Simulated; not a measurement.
```xyz
5

O     0.6043   -0.4556    0.8530
Si    0.0587    0.3305   -0.5227
H     0.7047   -1.4137    0.7934
H    -1.2608   -0.2232   -0.9942
H    -0.1070    1.7620   -0.1296
```

These are results of UKS B3LYP-D4/def2-SVP, not measurements.

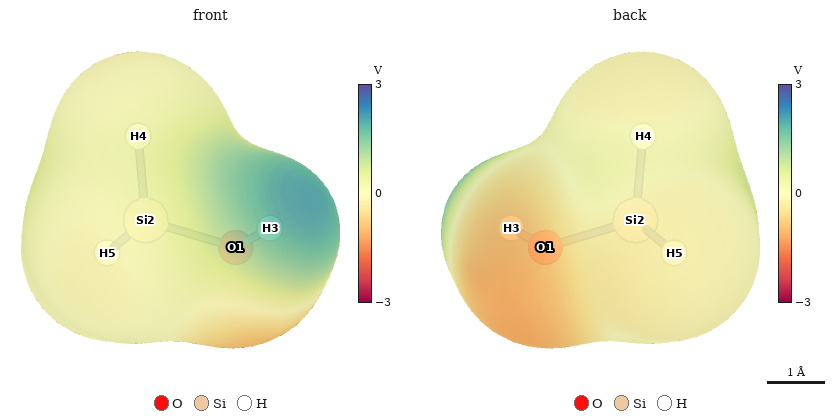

H₃OSi (SMILES O[SiH2]) (doublet). The electrostatic potential painted on the density surface at 0.001 e/bohr³, seen from the front and from behind; the colour scale runs from red (negative) to blue (positive).

**Which sites attract a positive test charge, and which a negative one?**

A positive charge is drawn to the negative regions and a negative charge to the positive ones. The most negative region (about −1.2 V) lies over O1, the most positive (about +2.1 V) over H3. O1 is a likely acceptor of a hydrogen bond.

Time and hardware: the B3LYP-D4/def2-SVP relaxation behind this (5 atoms in its input) needed 17 s (wall time) on one thread of AMD EPYC 7R43 (Zen 3), with a peak memory of 0.13 GiB. The host was shared, so the time is rough. The program was a development build.
